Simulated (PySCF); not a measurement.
## Electronic structure of C$_{6}$H$_{11}$B (SMILES CC#CCB(C)C) in real space

```xyz
18

C     3.5890   -0.2447    0.1829
C     2.1748   -0.5193    0.3426
C     1.0066   -0.7494    0.4797
C    -0.4102   -1.0108    0.6464
B    -1.3883    0.1024    0.0765
C    -0.8469    1.1928   -0.9201
C    -2.8931    0.1014    0.5468
H     4.1448   -1.1773    0.0794
H     3.9661    0.2945    1.0525
H     3.7553    0.3637   -0.7067
H    -0.6064   -1.2089    1.7054
H    -0.6453   -1.9466    0.1232
H    -0.2186    0.7521   -1.6924
H    -1.6198    1.7851   -1.4042
H    -0.1962    1.8814   -0.3803
H    -3.2380   -0.8534    0.9386
H    -3.5842    0.4173   -0.2319
H    -2.9983    0.8262    1.3557
```

Geometry: GFN2-xTB.

All numbers below come from PBE0/pcSseg-1, SCF density, gas phase, non-relativistic (PySCF 2.14.0).

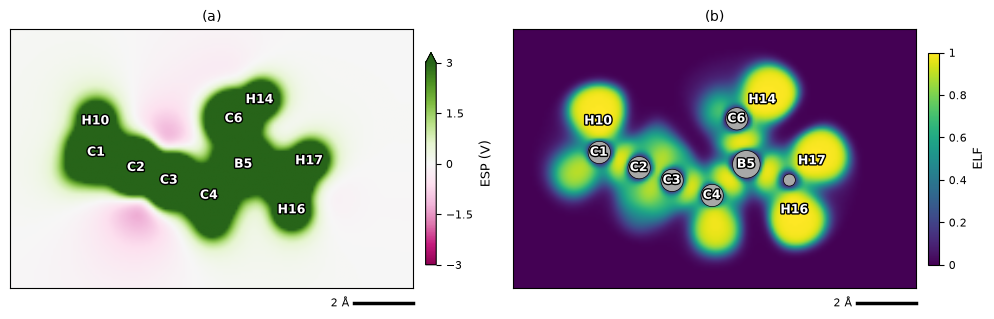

Figure 1. (a) electrostatic potential; (b) electron localisation function on the plane of atoms B5, C6 and H14. Grey discs cover the atomic cores in the ELF map.

**What do the fields say about this system?**

The plane passes through C, B and H nuclei. C–C (1.20 Å): the ELF peaks at about 0.85 between the atoms; a short, multiple covalent bond. C–B (1.57 Å): the ELF peaks at about 1 between the atoms (a covalent bond). C–H (1.09 Å): the ELF climbs to about 1 towards the hydrogen, as it does in any bond to H (a covalent bond by its length). In this plane, outside the dense part of the molecule, the potential is most negative (−1.3 V) near C2.

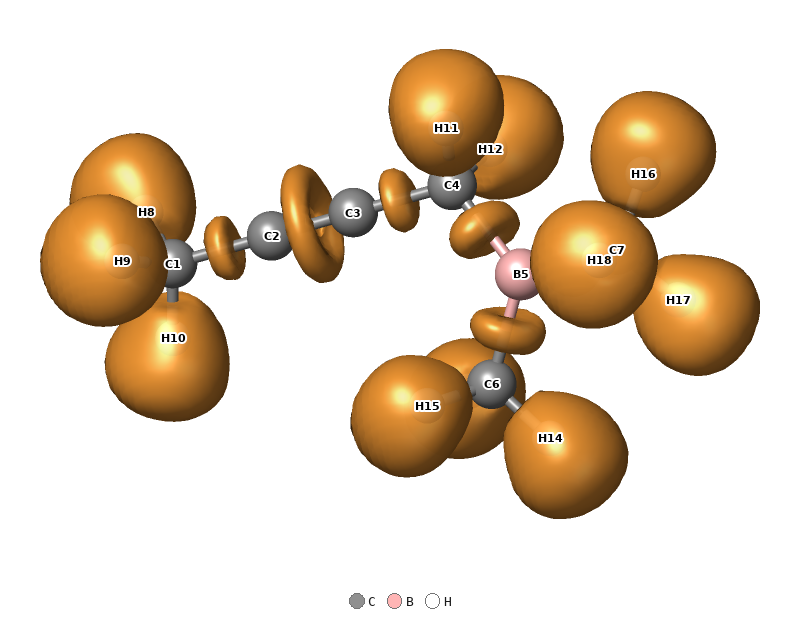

Figure 2. Isosurface of the electron localisation function at 0.85 (orange), seen at a tilt. Only the valence region is drawn (cores and ρ < 0.01 e/Å³ removed).

**Describe the localisation domains.**

At this value the surface marks out three regions between bonded B–C atoms (shared pairs), three regions between bonded C–C atoms (shared pairs) and eleven regions around hydrogen nuclei.

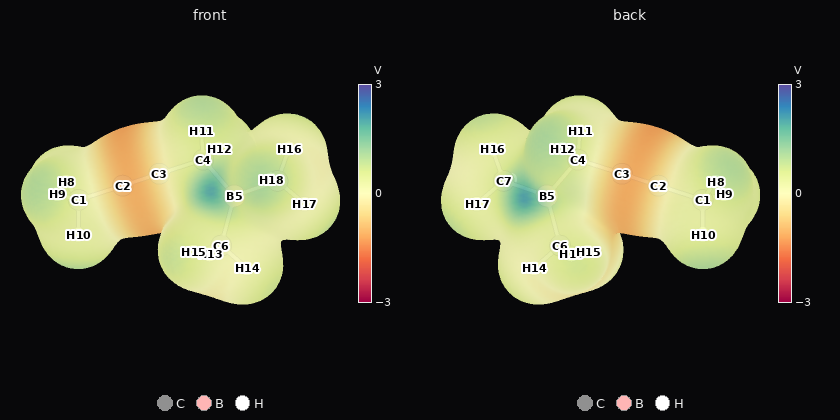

Figure 3. The electrostatic potential painted on the density surface at 0.004 e/bohr³, seen from the front and from behind; red is negative and blue positive.

**Describe the electrostatic potential map.**

The most negative region (about −1.2 V) lies over C2 and C3, the most positive (about +1.9 V) over B5.

**What dipole moment does the calculation give?**

Its dipole moment is 0.22 D.

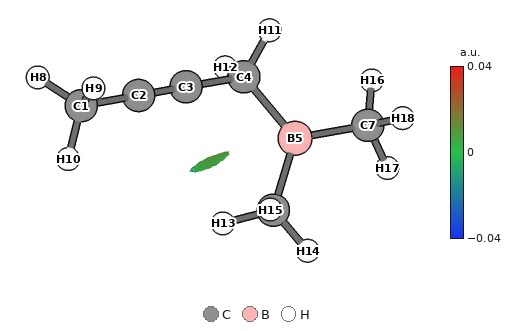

Figure 4. Non-covalent interaction (NCI) plot: the surface where the reduced density gradient is 0.5, for densities under 0.05 a.u., coloured by sign(λ₂)ρ; seen at a tilt.

**Which non-covalent interactions does the plot reveal?**

Between C3 and C4 on one side and C6 and B5 on the other: a weak contact (green).

Timing: the PBE0/pcSseg-1 NMR shielding run behind this (18 atoms in its input) took 92 s (wall time) on one thread (processor not recorded).
